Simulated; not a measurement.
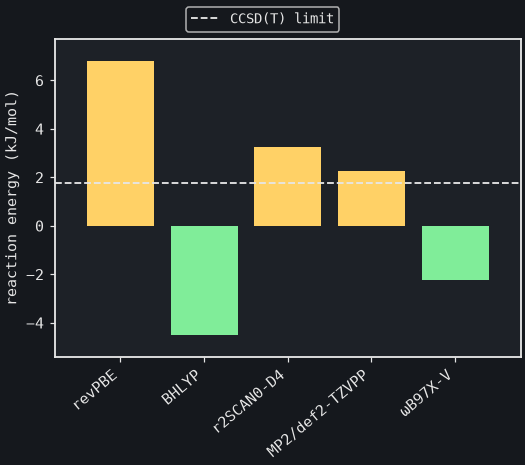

Electronic reaction energy of TaClF₄ ([F][Ta]([F])([F])([F])[Cl]) + H₂O (O) → TaHOF₄ ([OH][Ta]([F])([F])([F])[F]) + HCl (Cl) (SMILES in brackets) at several levels (functionals in def2-TZVPP unless a basis is named), isolated molecules at PBE0-D4 triple-zeta geometries, minima by their frequencies, no zero-point or thermal terms. The line is frozen-core CCSD(T) at the basis limit (MP2 extrapolated from triple and quadruple zeta, plus CCSD(T) less MP2 in a smaller set). No dispersion term is added to revPBE and BHLYP. The distance of MP2/def2-TZVPP to the limit includes basis error. Core potentials past Kr.

### What range do the values span, the line included?

From −4.5 kJ/mol (BHLYP) to 6.8 kJ/mol (revPBE).

### Give the values.

| level | kJ/mol | less CCSD(T) limit |
| --- | --- | --- |
| revPBE | 6.8 | 5.0 |
| BHLYP | −4.5 | −6.3 |
| r2SCAN0-D4 | 3.3 | 1.5 |
| MP2/def2-TZVPP | 2.3 | 0.5 |
| ωB97X-V | −2.2 | −4.0 |
| CCSD(T) limit | 1.8 | 0.0 |

Known limits of this run: outer-core shells are correlated without core-valence functions, which makes the correlated values less sure; spin-orbit coupling is left out, and with Ta it can shift these values.
